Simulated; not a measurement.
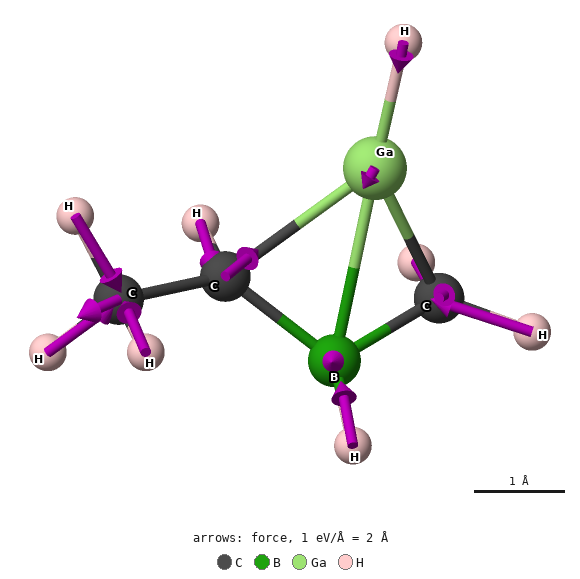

Starting geometry of C3H8BGa with the computed forces as purple arrows. The picture is a ball-and-stick view, seen at a tilt.

The start comes from PBE-D4/def2-SVP.

Computed with RKS PBE0-D4/def2-TZVP. Set-up: force threshold 0.005 eV/Å; at most 150 steps.

**What follows when this structure is relaxed?**

It isn't relaxed: the largest force vector, on an H atom, is 0.60 eV/Å. The final displacements follow the starting forces only in part (cosine between the two patterns 0.52). Over 7 accepted moves (8 points after the start) the energy falls by 4.52 kJ/mol. The largest force component goes from 0.59 to 0.0034 eV/Å. The line search rejected the trial step at point 6 of the run, counted from 0. The atom that moves furthest after the best rigid fit is an H atom (0.048 Å). By element the largest moves are H 0.048 Å, Ga 0.023 Å, C 0.022 Å, B 0.014 Å. Some distances before and after: C–Ga 2.064 → 2.039 Å, B–H 1.224 → 1.204 Å, B–Ga 2.226 → 2.207 Å, C–H 1.127 → 1.108 Å. Among the angles between lasting bonds that change: Ga–C–H 87.8° → 89.9°.

Timing: the PBE0-D4/def2-TZVP relaxation behind this (13 atoms in its input) took 44 s on 4 threads of Arm Neoverse V1. Command: `dft run in.yaml --threads 4 --pin off --events-out ev --progress --plain --max-ram 10444MiB`. The host was shared, so the time is rough. The program was a development build.
